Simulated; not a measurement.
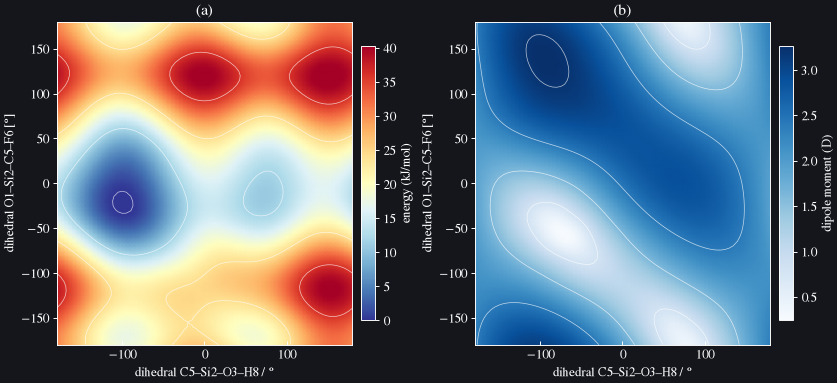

CH₅FO₃Si, SMILES O[Si](O)(O)CF. First axis: dihedral C5–Si2–O3–H8. Second axis: dihedral O1–Si2–C5–F6. Nothing is relaxed (all other coordinates rigid). The scan uses a 15 × 15 grid. Points are written as (first, second). Energies are in kJ/mol, from the lowest grid point. Computed with RKS B3LYP-D4/def2-SVP.

Panel (a) is the energy; panel (b) is the computed dipole moment, in D.

Drawn: a smooth colour map with a few white contour lines. Between grid points the surface is interpolated.

**How does the dipole moment vary over the map, and what is it at the lowest grid point?**

Leaving out the highest fifth of the energies, it runs from 0.29 D at (−60°, −60°) to 3.26 D at (−84°, 132°). At the lowest grid point, (−108°, −12°), it is 1.05 D.

The run behind this (11 atoms in its input) took 30 min of wall time on one thread of Intel Xeon Platinum 8259CL (Skylake/Cascade Lake). The host was shared with other jobs. The program was a development build.
